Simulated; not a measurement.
## Molecular dynamics, with input and output: CH$_{8}$ClNOSi (part 3 of 3)

The same run, continued: CH$_{8}$ClNOSi; UKS revPBE-D4/STO-3G. It belongs to a series of runs on one base structure; here: dynamics from the start.

Geometry of the input (Å):
```
Si -0.2535  -0.9253  -0.0269
Cl -0.1766  0.1826  2.2025
H  -1.0012  -0.1530  -1.0087
H  0.9134  -1.7842  0.0199
N  -1.5007  -2.0393  0.3820
H  1.0520  0.7185  1.0727
O  1.1914  0.5511  -0.1766
C  0.9436  1.7609  -0.8379
H  -1.3482  -2.7866  1.0394
H  -2.4688  -1.7605  0.4029
H  0.7195  1.5484  -1.8848
H  0.0966  2.2942  -0.3982
H  1.8325  2.3932  -0.7864
```

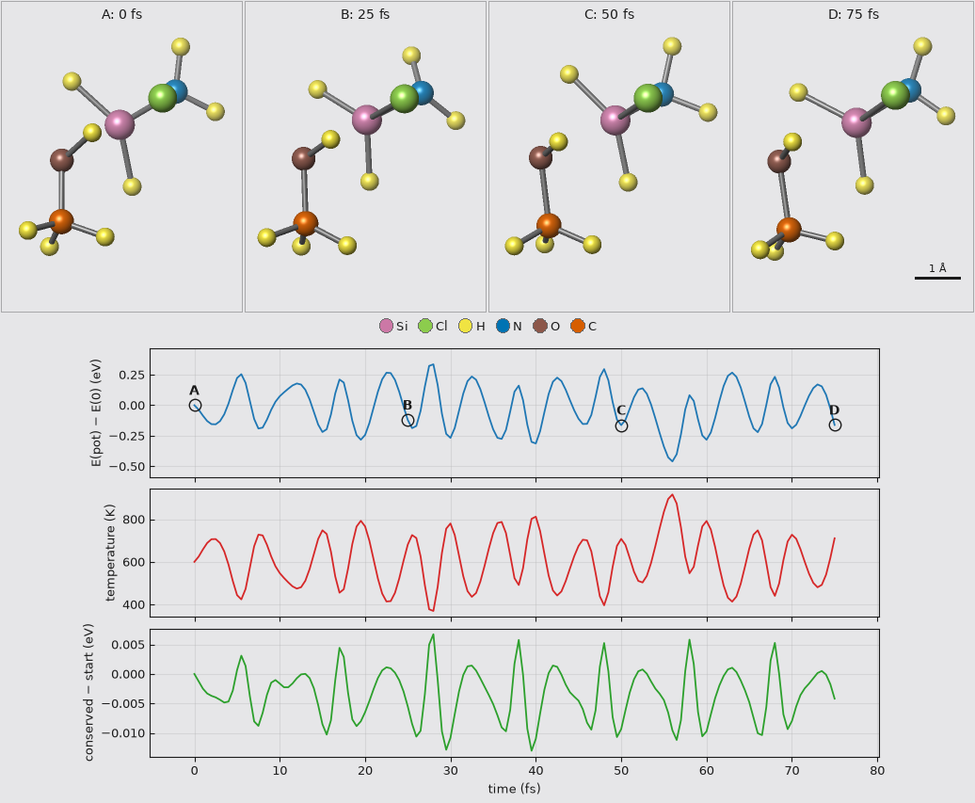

**Figure 1.** Frames of the molecular dynamics (ball-and-stick, seen at a tilt) above the curves, on which the letters mark them. The trajectory kept here has 151 frames over 75 fs. The temperature starts at 600 K, ranges from 369 to 916 K and averages 614 K over the second half. The potential energy ends 0.161 eV below its first value. The conserved quantity stays within 0.02 eV. After an unweighted best fit of the last frame on the first, the root-mean-square displacement is 0.29 Å, and H6 has moved furthest (0.62 Å).

```
Total energy: -24811.61896425 eV, -911.8101790167 hartree
Atom 0 at    -0.312999    -0.868646     0.141651 Å, force     0.407123    -2.082330     1.496451 eV/Å
Atom 1 at    -0.225880     0.092425     2.216608 Å, force     0.125737    -0.393703    -1.317817 eV/Å
Atom 2 at    -0.948187    -0.023851    -0.831125 Å, force    -0.200021     0.351565    -0.370251 eV/Å
Atom 3 at     0.921307    -1.639271    -0.216723 Å, force    -0.750130     0.261814     0.265264 eV/Å
Atom 4 at    -1.610284    -2.204054     0.293194 Å, force     3.270205     1.452213    -2.022692 eV/Å
Atom 5 at     1.697912     1.035289     0.823397 Å, force    -0.898053    -0.270149    -2.837976 eV/Å
Atom 6 at     1.501714     0.669786    -0.226487 Å, force    -0.576974     0.931660     1.462389 eV/Å
Atom 7 at     0.921223     1.855125    -1.024613 Å, force     2.360903    -0.823540     0.157936 eV/Å
Atom 8 at    -1.573618    -2.830846     1.112267 Å, force     0.276858    -0.464456     1.192858 eV/Å
Atom 9 at    -2.455209    -1.657469     0.386594 Å, force    -2.536737     0.851358     0.528989 eV/Å
Atom 10 at     0.746300     1.543805    -2.089428 Å, force     0.018860    -0.398050     0.570390 eV/Å
Atom 11 at     0.008713     2.223611    -0.597797 Å, force    -1.594376     0.539364     0.709468 eV/Å
Atom 12 at     1.653556     2.694405    -1.072079 Å, force     0.096605     0.044254     0.164991 eV/Å
Dipole moment:     0.095213     0.335859    -0.380941 e Å
```

**Trajectory as extended XYZ (Å, eV, eV/Å), 8 of the 151 frames kept, from step=0 to step=150**
```
13
Properties=species:S:1:pos:R:3:forces:R:3 step=0 time_fs=0.0 energy=-24811.45745 temperature=600.0
Si   -0.2535   -0.9253   -0.0269    0.0807   1.2224   1.1003
Cl   -0.1766    0.1826    2.2025    0.3953  -0.0746  -0.8537
H    -1.0012   -0.1530   -1.0087    0.0333  -0.0655  -0.4636
H     0.9134   -1.7842    0.0199    0.1154  -0.3492  -0.3753
N    -1.5007   -2.0393    0.3820    1.4974   0.5997  -1.5332
H     1.0520    0.7185    1.0727    0.0487  -0.1920  -3.0321
O     1.1914    0.5511   -0.1766    0.4060  -3.3145   4.9825
C     0.9436    1.7609   -0.8379   -0.7066   1.4063  -0.4253
H    -1.3482   -2.7866    1.0394    0.3362  -1.4583   1.4190
H    -2.4688   -1.7605    0.4029   -1.8976   0.6196   0.0700
H     0.7195    1.5484   -1.8848   -0.2218  -0.0496  -1.0163
H     0.0966    2.2942   -0.3982   -0.8376   0.8517   0.1892
H     1.8325    2.3932   -0.7864    0.7506   0.8040  -0.0613
13
Properties=species:S:1:pos:R:3:forces:R:3 step=21 time_fs=10.5 energy=-24811.35189 temperature=524.2
Si   -0.2565   -0.9438    0.0164    1.2314   0.6287   2.0176
Cl   -0.1669    0.1780    2.1826   -0.1183  -0.2723  -0.4904
H    -0.9939   -0.0762   -0.8264   -0.6125   0.5428  -1.0534
H     0.9887   -1.7318   -0.0537   -0.5846  -0.4404  -0.1984
N    -1.5298   -2.0311    0.3913    0.7893  -0.5132  -0.3991
H     0.9675    0.8992    1.0490    0.7999  -1.4199  -2.9781
O     1.2367    0.5251   -0.1086   -0.5983   2.9822   2.1377
C     0.9247    1.8277   -0.9074    0.0031  -2.5588   0.7884
H    -1.5248   -3.0386    0.6235    0.5702  -0.3047   0.4216
H    -2.4783   -1.7914    0.1162   -1.3034   0.5779  -0.2630
H     0.6014    1.5245   -1.9101   -0.0942  -0.1508  -0.6584
H     0.1108    2.3637   -0.4377   -1.0404   0.6934   0.5581
H     1.7788    2.5018   -0.9903    0.9579   0.2351   0.1174
13
Properties=species:S:1:pos:R:3:forces:R:3 step=43 time_fs=21.5 energy=-24811.34629 temperature=521.3
Si   -0.2531   -0.9227    0.1145   -0.1640  -0.7430  -0.8242
Cl   -0.1580    0.1611    2.1382   -0.1824  -0.2296   0.2835
H    -0.8777   -0.1273   -0.9200   -0.2612   0.3746  -0.1855
H     0.7054   -1.9765   -0.3212    0.3163   0.8881   0.5053
N    -1.5781   -2.0547    0.3531   -0.0089  -0.4682  -0.1622
H     1.1094    0.9501    1.0712    0.3392  -1.1777  -3.5352
O     1.2810    0.5925   -0.0922   -0.7495   1.0320   3.0163
C     0.8833    1.8062   -0.9195    1.8326  -2.4614  -0.5642
H    -1.3837   -3.1177    0.4218   -0.7422   1.6881  -0.0714
H    -2.5540   -1.7836    0.0081    0.9284  -0.7833   0.6117
H     0.5475    1.4339   -1.9200    0.0703   0.1319   0.1904
H     0.1311    2.4286   -0.4977   -1.6119   1.1213   1.0444
H     1.8270    2.3640   -1.0289    0.2334   0.6273  -0.3090
13
Properties=species:S:1:pos:R:3:forces:R:3 step=64 time_fs=32.0 energy=-24811.26060 temperature=462.5
Si   -0.2782   -0.9086    0.1861   -0.0667   0.2610  -2.6341
Cl   -0.1545    0.1352    2.0956   -0.3048   0.0799   1.0942
H    -0.8043   -0.0558   -0.9248   -0.1015  -0.3148   0.7650
H     0.8894   -1.7520   -0.2109   -0.6669   0.1465   0.6530
N    -1.5882   -2.0450    0.3080   -1.4763  -2.3640  -0.1180
H     1.2340    1.0529    1.0310    0.1994  -1.3474  -3.8145
O     1.3111    0.6581   -0.1019    1.1210  -0.9881   4.9489
C     0.8968    1.7432   -0.9058    0.2892   0.3933  -2.4903
H    -1.3962   -3.1129    0.3757   -0.1468   1.7841   0.1785
H    -2.6719   -1.9396    0.1574    2.3929   0.4260   0.3424
H     0.4844    1.3234   -1.8637    0.0862   0.1468   0.2081
H     0.1313    2.3136   -0.4453   -1.9073   1.4766   0.8901
H     1.7114    2.4348   -1.1868    0.5815   0.3001  -0.0234
13
Properties=species:S:1:pos:R:3:forces:R:3 step=86 time_fs=43.0 energy=-24811.26035 temperature=461.3
Si   -0.3206   -0.8948    0.2015    0.5583   1.1413  -0.4173
Cl   -0.1604    0.1090    2.0790   -0.5510   0.5502   1.7053
H    -0.9811    0.1170   -0.6983    0.4773  -0.8469   0.3451
H     0.9172   -1.6611    0.2818   -0.1229  -0.4477  -0.7419
N    -1.5577   -2.0709    0.2608   -1.4338  -0.2322  -0.0295
H     1.4134    1.2145    0.9970   -0.1662  -2.4369  -3.6497
O     1.3989    0.6347   -0.0763   -0.2803   3.6115   2.2860
C     0.8648    1.7881   -0.9596    1.7792  -2.8378  -0.9248
H    -1.4285   -3.0545    0.6267   -0.2544   0.7029   0.1113
H    -2.5614   -1.7004    0.3904    1.1659  -0.9425  -0.1463
H     0.4453    1.2631   -1.8665    0.4111   0.5447   0.2540
H     0.0703    2.3131   -0.5005   -1.8489   1.2209   1.2368
H     1.6584    2.5062   -1.2539    0.2657  -0.0274  -0.0291
13
Properties=species:S:1:pos:R:3:forces:R:3 step=107 time_fs=53.5 energy=-24811.45183 temperature=595.1
Si   -0.3301   -0.8709    0.2146    0.0120   0.2387  -0.6099
Cl   -0.1800    0.0975    2.1078   -0.0934   0.4027   1.1298
H    -1.0115    0.0789   -0.6729    0.4392  -0.1520  -0.1855
H     0.7479   -1.8104    0.1149    1.0570   0.0844  -0.4137
N    -1.5622   -2.1268    0.2134   -0.8971  -0.0214   0.6623
H     1.5000    1.1041    1.0031   -0.5135  -1.1543  -4.0997
O     1.4624    0.6826   -0.1348   -0.6100   0.1791   3.3676
C     0.8594    1.7667   -0.9663    2.6949  -0.8215  -1.4133
H    -1.4172   -2.7926    1.0252    0.2716  -0.3158  -0.0641
H    -2.4919   -1.7002    0.4873   -0.3973   0.0507  -0.2336
H     0.5317    1.3508   -1.9641    0.0641  -0.1452   0.7429
H     0.0658    2.3047   -0.5254   -2.0845   1.1278   1.2129
H     1.6821    2.4735   -1.2005    0.0571   0.5268  -0.0958
13
Properties=species:S:1:pos:R:3:forces:R:3 step=129 time_fs=64.5 energy=-24811.42886 temperature=577.9
Si   -0.3141   -0.8582    0.2008   -0.7358  -0.7386  -0.9399
Cl   -0.2045    0.0966    2.1687    0.0535  -0.1439  -0.3790
H    -0.7539   -0.0097   -0.8580   -0.8667   0.5542  -0.2497
H     0.8345   -1.5300   -0.3442    0.4467  -0.8554   0.5277
N    -1.6188   -2.1969    0.2247    2.6389   0.5274  -0.0916
H     1.4080    1.1832    0.8301    0.6919  -2.0085  -2.9278
O     1.4801    0.6849   -0.2159    0.3849   1.2825   4.9297
C     0.9240    1.7885   -0.9693   -0.0523  -0.2856  -2.2673
H    -1.4162   -2.6113    1.1726    0.1041  -1.0537   0.6216
H    -2.5288   -1.7710    0.4569   -1.7015   1.2052   0.1661
H     0.5816    1.2965   -1.9227    0.3424   0.7486  -0.0669
H     0.0354    2.1482   -0.4894   -1.5615   0.9772   0.7205
H     1.5984    2.6576   -1.1685    0.2553  -0.2094  -0.0434
13
Properties=species:S:1:pos:R:3:forces:R:3 step=150 time_fs=75.0 energy=-24811.61893 temperature=710.6
Si   -0.3130   -0.8686    0.1417    0.4071  -2.0823   1.4965
Cl   -0.2259    0.0924    2.2166    0.1257  -0.3937  -1.3178
H    -0.9482   -0.0239   -0.8311   -0.2000   0.3516  -0.3703
H     0.9213   -1.6393   -0.2167   -0.7501   0.2618   0.2653
N    -1.6103   -2.2041    0.2932    3.2702   1.4522  -2.0227
H     1.6979    1.0353    0.8234   -0.8981  -0.2701  -2.8380
O     1.5017    0.6698   -0.2265   -0.5770   0.9317   1.4624
C     0.9212    1.8551   -1.0246    2.3609  -0.8235   0.1579
H    -1.5736   -2.8308    1.1123    0.2769  -0.4645   1.1929
H    -2.4552   -1.6575    0.3866   -2.5367   0.8514   0.5290
H     0.7463    1.5438   -2.0894    0.0189  -0.3980   0.5704
H     0.0087    2.2236   -0.5978   -1.5944   0.5394   0.7095
H     1.6536    2.6944   -1.0721    0.0966   0.0443   0.1650
```

Time and hardware: the revPBE-D4/STO-3G dynamics run behind this (13 atoms in its input) took 9.9 min of wall time on one thread of Arm Neoverse V1, with a peak memory of 0.11 GiB. Command: `dft run input.yaml --threads 1 --pin off --max-ram 2048MiB --backend cpu --events-out ev --progress --plain --runs-dir out`. The host was shared, and the program was a development build.
